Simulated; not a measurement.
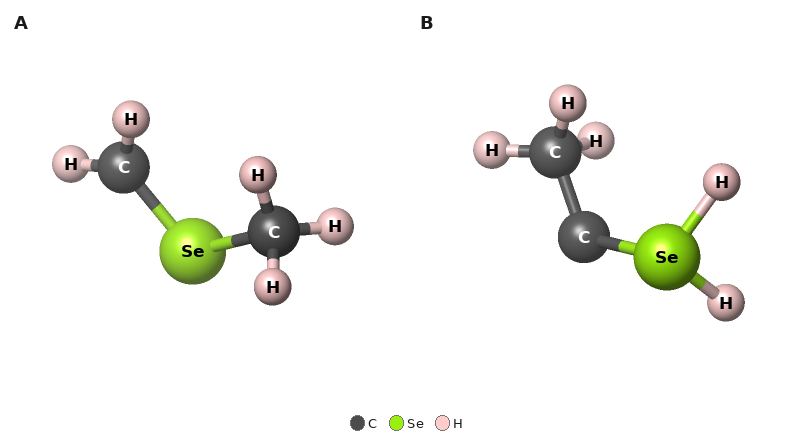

2 stationary structures of one formula. Charge +1, singlet. Geometries: PBE0-D4/def2-TZVP. Electronic energies: PBE0-D4/def2-TZVP, without zero-point energy. No frequency run is at hand to confirm each as a minimum. Each is one conformer, not always the lowest.

### Which structure is the most stable?

A is lowest (Cs); B lies 320.5 kJ/mol above it (C1).

Give E(B) − E(A) in kJ/mol at these levels too: PBE-D4/def2-TZVPP; PBE0-D4/def2-TZVPP; PBE0-D4/def2-TZVP; r2SCAN-D4/def2-TZVPP; ωB97M-V/def2-TZVPP; B3LYP-D4/def2-TZVPP; RHF-CCSD(T) (frozen core)/def2-TZVPP.

```tsv
level	E(B) − E(A) (kJ/mol)
PBE-D4/def2-TZVPP	+315.9
PBE0-D4/def2-TZVPP	+320.5
PBE0-D4/def2-TZVP	+320.5
r2SCAN-D4/def2-TZVPP	+319.8
ωB97M-V/def2-TZVPP	+316.7
B3LYP-D4/def2-TZVPP	+319.7
RHF-CCSD(T) (frozen core)/def2-TZVPP	+332.8
```

Time and hardware: 14 timed runs behind this (inputs of 8 atoms) took 1.6 to 62 s of wall time each (median 3.7 s), on 2 threads of Arm Neoverse V2. The hosts were shared, so the times are rough. The program was a development build.
